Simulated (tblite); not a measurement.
## C2H6AlS: frequency calculation

- system: C2H6AlS, multiplicity 2, SMILES C[CH2][Al][SH]
- method: GFN2-xTB, U-SCC (tblite 0.8.0)

The geometry was optimised with GFN2-xTB.

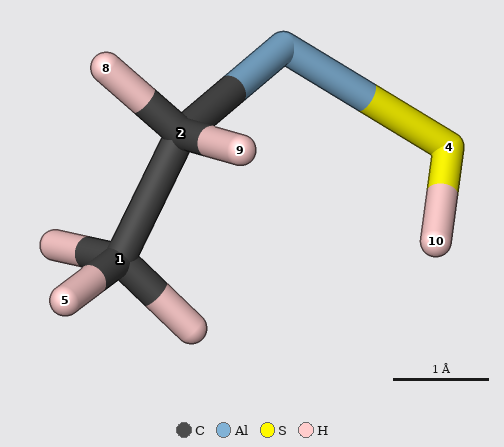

Figure 1. The structure as given in the input (stick view, seen at an oblique angle; atoms are numbered from 1 in the order of the input). Sticks mark near contacts.

## Results in brief

```tsv
quantity	value
outcome	converged
total energy	−11.608091 hartree
basis functions	32
largest force	0.001 eV/Å
zero-point energy	0.070239 hartree
dipole moment	2.91 D
wavenumbers, lowest and highest	43 and 3009 cm⁻¹
hardware	1 thread of Intel Xeon @ 2.50GHz (Skylake/Cascade Lake), 189 GiB of memory available, shared host
wall time	2 s
peak memory	0.068 GiB
```

## The input (xtb_job.py)
```python
# GFN2-xTB harmonic vibrations
import json
import numpy as np
from tblite.interface import Calculator
from tblite.interface import symbols_to_numbers
from ase.data import atomic_masses

symbols = list(map(str, np.loadtxt("molecule.xyz", skiprows=2, usecols=0, dtype=str, ndmin=1)))
numbers = np.array(symbols_to_numbers(symbols))
positions = np.loadtxt("molecule.xyz", skiprows=2, usecols=(1, 2, 3), ndmin=2) / 0.5291772

calc = Calculator("GFN2-xTB", numbers, positions, charge=0, uhf=1)
calc.set("verbosity", 0)
calc.set("accuracy", 0.01)
calc.add("spin-polarization", 1.0)
sp = calc.singlepoint()
h = 0.005  # bohr
n = positions.size
H, D = np.zeros((n, n)), np.zeros((n, 3))
for a in range(n):
    g, d = [], []
    for sign in (1, -1):
        x = positions.ravel().copy()
        x[a] += sign * h
        calc.update(x.reshape(-1, 3))
        y = calc.singlepoint()
        g.append(y.get('gradient').ravel())
        d.append(y.get('dipole'))
    H[a], D[a] = (g[0] - g[1]) / (2 * h), (d[0] - d[1]) / (2 * h)
mass = np.repeat(atomic_masses[numbers], 3)
H = (H + H.T) / 2 / np.sqrt(np.outer(mass, mass))
# project out translations and rotations
com = positions - atomic_masses[numbers] @ positions / atomic_masses[numbers].sum()
T = [np.tile(v, len(numbers)) for v in np.eye(3)] + [np.cross(com, v).ravel() for v in np.eye(3)]
U, sv, _ = np.linalg.svd((np.array(T) * np.sqrt(mass)).T)
Q = U[:, (sv > 1e-3 * sv.max()).sum():]
w, V = np.linalg.eigh(Q.T @ H @ Q)
freq = np.sign(w) * np.sqrt(np.abs(w)) * 5140.487
inten = (((Q @ V).T / np.sqrt(mass)) @ D) ** 2
inten = inten.sum(axis=1) * 974.88
print(f"E = {sp.get('energy'):.8f} Eh, max gradient {np.abs(sp.get('gradient')).max():.2e} Eh/bohr")
print("mode   frequency/cm^-1   IR/(km/mol)")
for i, (v, s) in enumerate(zip(freq, inten), 1):
    print(f"{i:4d} {v:14.2f} {s:14.3f}")
zpe = freq[freq > 0].sum() / 2 / 219474.63
print(f"imaginary modes: {(freq < -10).sum()}, zero-point energy {zpe:.6f} Eh = {zpe * 2625.4996:.4f} kJ/mol")
out = {k: np.asarray(sp.get(k)).tolist() for k in ("energy", "gradient", "charges", "dipole", "orbital-energies", "orbital-occupations")}
out.update(symbols=symbols, positions=(positions * 0.529177210903).tolist(), frequencies=freq.tolist(), intensities=inten.tolist(), zpe=zpe)
json.dump(out, open("results.json", "w"))
```

## File molecule.xyz
```
10

C     -0.993770     0.712544     0.077557
C     -0.450273    -0.672073     0.460774
Al     1.540678    -0.716419     0.847370
S      2.990817    -0.109610    -0.736214
H     -2.067947     0.674435    -0.105407
H     -0.810730     1.432941     0.874062
H     -0.510904     1.086286    -0.825547
H     -0.985638    -1.026922     1.353320
H     -0.709057    -1.386798    -0.335893
H      1.996823     0.005605    -1.610020
```

Launch command:
```bash
python xtb_job.py
```

## What the program printed
```
E = -11.60809071 Eh, max gradient 2.36e-05 Eh/bohr
mode   frequency/cm^-1   IR/(km/mol)
   1          42.96          0.536
   2          78.72          8.405
   3         106.42         32.682
   4         157.79          5.882
   5         201.63          7.175
   6         426.02         37.864
   7         438.12          1.863
   8         529.45         26.950
   9         561.70        101.396
  10         904.60          1.860
  11         963.14          5.585
  12        1026.08          7.085
  13        1210.23         15.239
  14        1215.37          3.166
  15        1408.54          0.453
  16        1449.92          1.173
  17        1502.15          0.404
  18        1504.23          2.895
  19        2393.15         81.426
  20        2845.84         28.147
  21        2873.06         33.956
  22        2987.81         58.914
  23        2995.66         35.570
  24        3008.52         12.147
imaginary modes: 0, zero-point energy 0.070239 Eh = 184.4112 kJ/mol
```

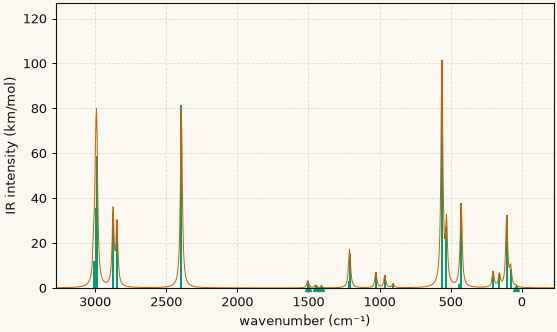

Figure 2. Harmonic infrared spectrum, unscaled: sticks (degenerate modes added up, dark ones marked on the axis) with a Lorentzian envelope of 16 cm⁻¹ full width, scaled to the tallest stick. 24 modes from 43 to 3009 cm⁻¹, none imaginary. The strongest line is at 562 cm⁻¹ (101 km/mol).

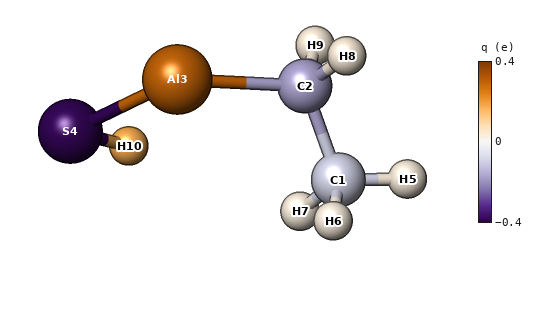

Figure 3. Mulliken charges, as the colour of each atom (ball-and-stick view, seen at a tilt; atoms are numbered from 1 in the order of the input). By element: C −0.17 to −0.09, Al +0.30, S −0.38 and H +0.03 to +0.18 e.
